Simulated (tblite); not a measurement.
Relaxed scan of C₃H₁₁AsSi

The run: relaxed scan of C₃H₁₁AsSi, SMILES CC[As](C)[SiH3]. Method and program: GFN2-xTB relaxed scan under a harmonic restraint, gas phase (tblite 0.8.0).

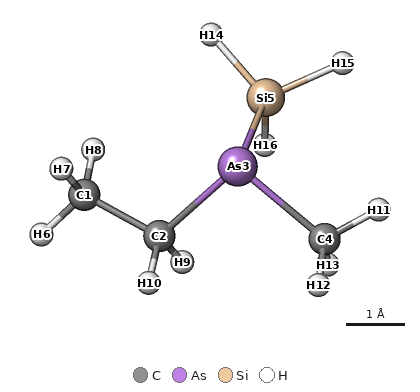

**Figure 1.** The structure as given in the input (ball-and-stick view, seen at a tilt; atoms are numbered from 1 in the order of the input).

## Summary

```json
{"quantity": "outcome", "value": "converged"}
{"quantity": "hardware", "value": "1 CPU thread, shared host"}
{"quantity": "wall time", "value": "2.2 s"}
{"quantity": "peak memory", "value": "0.19 GiB"}
```

## Input
```
{"job": {"xc": "GFN2-xTB", "basis": "xTB", "coordinate": [["t", [0, 1, 2, 3], 0.16666666666666666], ["t", [0, 1, 2, 4], 0.16666666666666666], ["t", [8, 1, 2, 3], 0.16666666666666666], ["t", [8, 1, 2, 4], 0.16666666666666666], ["t", [9, 1, 2, 3], 0.16666666666666666], ["t", [9, 1, 2, 4], 0.16666666666666666]], "kind": "drive"}, "charge": 0, "multiplicity": 1}
C     -2.272315     0.173771     0.133906
C     -1.069362    -0.540674    -0.467383
As     0.414484    -0.760918     0.843215
C      1.763893    -1.364039    -0.471416
Si     1.093938     1.467018     0.888990
H     -3.088707     0.241151    -0.585397
H     -2.633592    -0.363585     1.011664
H     -2.003315     1.184369     0.441908
H     -0.708625     0.004211    -1.345302
H     -1.371097    -1.536898    -0.808929
H      2.755947    -1.366544    -0.020192
H      1.541320    -2.381472    -0.796105
H      1.783264    -0.719705    -1.350066
H      0.289975     2.264624     1.823631
H      2.493515     1.576783     1.320268
H      1.003079     2.130852    -0.422573
```

The first line tells a small driver script what to run in tblite; the rest is the geometry in Å.

Launch command:
```bash
OMP_NUM_THREADS=1 python <driver script> task.json out
```

## Log
```
point  coordinate     E/eV
  0     14.300     -438.59981
  1     29.200     -438.56793
  2     44.300     -438.53715
  3     59.600     -438.52366
  4     74.700     -438.53612
  5     89.800     -438.56192
  6    104.600     -438.57744
  7    119.600     -438.58096
```

Hardware: one thread of Intel Xeon Platinum 8581C. The machine was shared with other jobs.
